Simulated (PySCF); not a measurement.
C$_{2}$H$_{6}$B$_{2}$F$_{2}$: NMR shielding calculation

- system: C$_{2}$H$_{6}$B$_{2}$F$_{2}$, SMILES CBCB(F)F
- method: GIAO PBE0/cc-pVTZ NMR shielding, non-relativistic, gas phase (PySCF 2.14.0)

The geometry comes from this level: PBE0-D3(BJ)/def2-SVP. Figures and captions count atoms from 1; the log counts them from 0 in places.

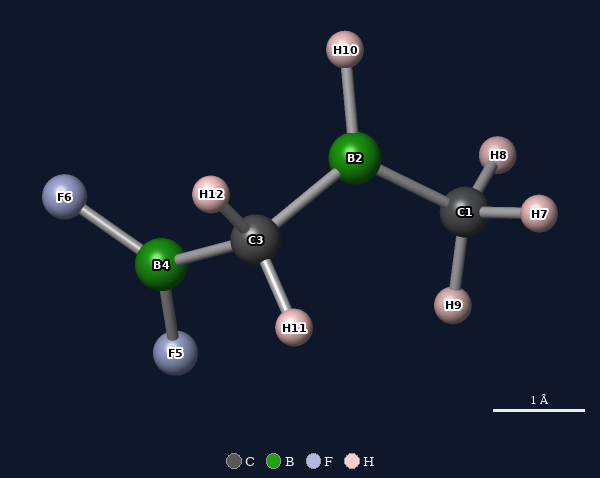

**Figure 1.** The structure (ball-and-stick view, seen at a tilt; atoms are numbered from 1 in the order of the input). Bond lengths as drawn: B–C 1.56 to 1.57 Å, B–F 1.32 Å, B–H 1.21 Å and C–H 1.10 to 1.11 Å.

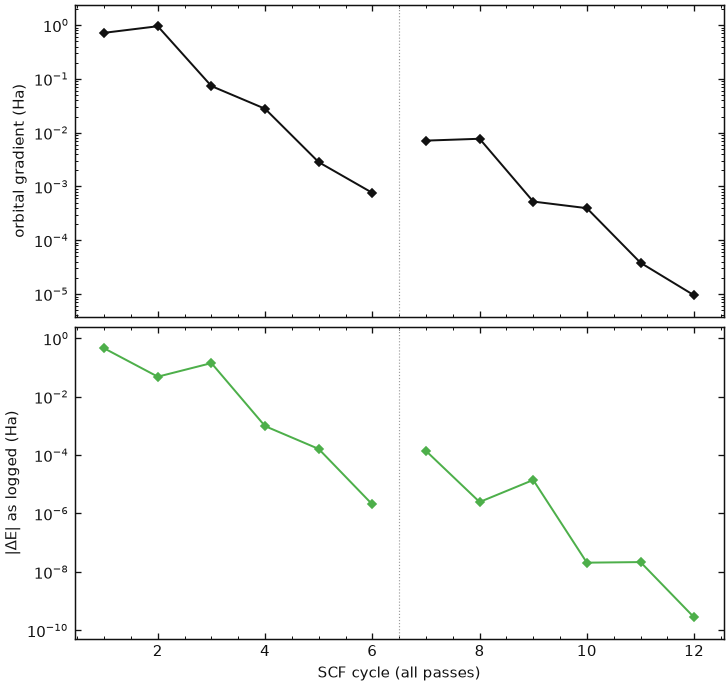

**Figure 2.** Convergence of the self-consistent field: orbital gradient and size of the energy change against the SCF cycle. The dotted line marks the change from a coarse to the final integration grid. The first 6 cycles use a coarse grid, the final grid takes over at cycle 7, and the field converges after 12 cycles in all.

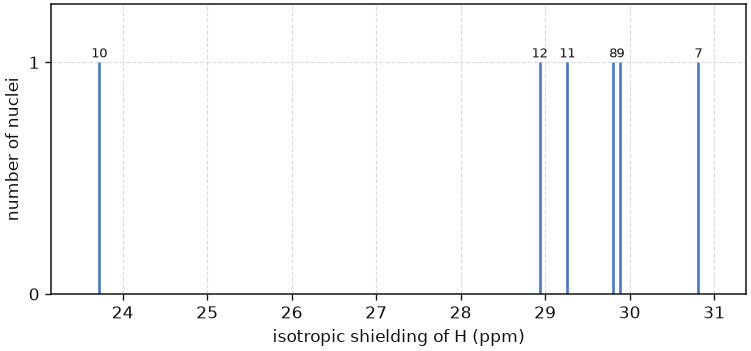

**Figure 3.** Isotropic shieldings of the hydrogen nuclei in this fixed geometry, labelled by atom number; shielding grows to the right, so chemical shift grows to the left. The least shielded is H10 (23.7 ppm), the most shielded H7 (30.8 ppm).

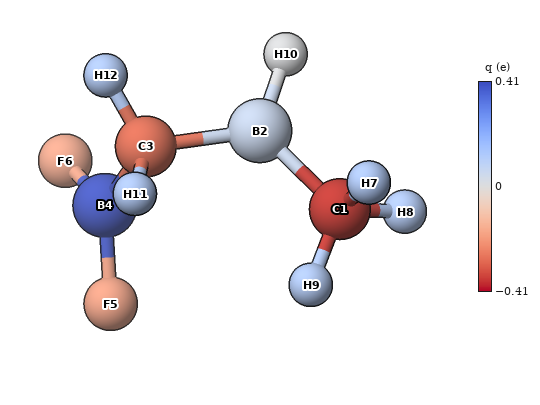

**Figure 4.** Mulliken charges, as the colour of each atom (ball-and-stick view, seen at a tilt; atoms are numbered from 1 in the order of the input). By element: C −0.35 to −0.27, B +0.06 to +0.39, F −0.19 to −0.18 and H +0.01 to +0.11 e.

The input that produced these results follows, with the program's output.

**Input**
```
{"job": {"kind": "nmr", "xc": "PBE0", "basis": "cc-pVTZ", "pop": true}, "charge": 0, "multiplicity": 1}
C      1.597332    -0.180203     0.623661
B      0.614094    -0.109662    -0.585019
C     -0.736425     0.686589    -0.520017
B     -1.786803    -0.304222     0.061317
F     -1.932088    -0.477721     1.365171
F     -2.556293    -1.051202    -0.709859
H      2.349555     0.610689     0.425298
H      2.165830    -1.120463     0.681617
H      1.144829     0.050107     1.600033
H      0.894782    -0.680504    -1.618993
H     -0.656248     1.525650     0.190022
H     -1.067383     1.017580    -1.514664
```

The first line tells a small driver script what to run in PySCF; the rest is the geometry in Å.

Run as:
```bash
OMP_NUM_THREADS=1 python <driver script> task.json out
```

**The program's output**
```
coarse grid: 10240 points
cycle   1  E = -329.0151005179  dE =  4.554e-01  |g| = 7.194e-01  |ddm| = 6.925e+00
cycle   2  E = -328.9666141619  dE =  4.849e-02  |g| = 9.538e-01  |ddm| = 2.091e+00
cycle   3  E = -329.1083881512  dE = -1.418e-01  |g| = 7.360e-02  |ddm| = 1.105e+00
cycle   4  E = -329.1093712439  dE = -9.831e-04  |g| = 2.787e-02  |ddm| = 1.490e-01
cycle   5  E = -329.1095337524  dE = -1.625e-04  |g| = 2.834e-03  |ddm| = 4.223e-02
cycle   6  E = -329.1095357939  dE = -2.041e-06  |g| = 7.617e-04  |ddm| = 5.474e-03
final grid: 100272 points
cycle   7  E = -329.1054202537  dE = -1.393e-04  |g| = 7.126e-03  |ddm| = 1.025e-01
cycle   8  E = -329.1054177864  dE =  2.467e-06  |g| = 7.714e-03  |ddm| = 2.503e-02
cycle   9  E = -329.1054318268  dE = -1.404e-05  |g| = 5.243e-04  |ddm| = 1.297e-02
cycle  10  E = -329.1054318474  dE = -2.062e-08  |g| = 3.951e-04  |ddm| = 9.075e-04
cycle  11  E = -329.1054318690  dE = -2.157e-08  |g| = 3.819e-05  |ddm| = 4.165e-04
cycle  12  E = -329.1054318692  dE = -2.746e-10  |g| = 9.467e-06  |ddm| = 6.338e-05
converged SCF energy = -329.1054318692

GIAO shielding tensors (ppm)
atom      isotropic    diamagn.    paramagn.     s11        s22        s33       span
  0 C      170.219     244.902     -74.683    145.954    177.244    187.459     41.506
  1 B       18.756     194.629    -175.872    -52.711    -15.186    124.166    176.878
  2 C      157.673     247.516     -89.843    111.987    163.923    197.111     85.124
  3 B       77.301     196.290    -118.989     54.899     82.141     94.863     39.964
  4 F      242.932     468.845    -225.913     68.069    304.690    356.038    287.968
  5 F      239.646     464.787    -225.141     62.404    301.814    354.720    292.316
  6 H       30.815      28.880       1.935     26.720     29.372     36.352      9.632
  7 H       29.806      29.481       0.325     26.603     27.738     35.078      8.475
  8 H       29.892      30.301      -0.409     26.688     29.737     33.251      6.563
  9 H       23.723      30.613      -6.891     18.849     25.638     26.681      7.832
 10 H       29.263      30.870      -1.607     26.593     28.386     32.810      6.216
 11 H       28.934      29.963      -1.028     26.445     27.257     33.102      6.657
```

**Key numbers**

```tsv
quantity	value
outcome	converged
total energy	−329.105432 hartree
HOMO	−8.96 eV
LUMO	−1.32 eV
dipole moment	1.74 D
isotropic shielding, C	157.7 to 170.2 ppm
isotropic shielding, B	18.8 to 77.3 ppm
isotropic shielding, F	239.6 to 242.9 ppm
isotropic shielding, H	23.7 to 30.8 ppm
hardware	1 CPU thread, shared host
wall time	34 s
peak memory	0.99 GiB
```

Hardware: one thread of Arm Neoverse V1. The machine was shared with other jobs.
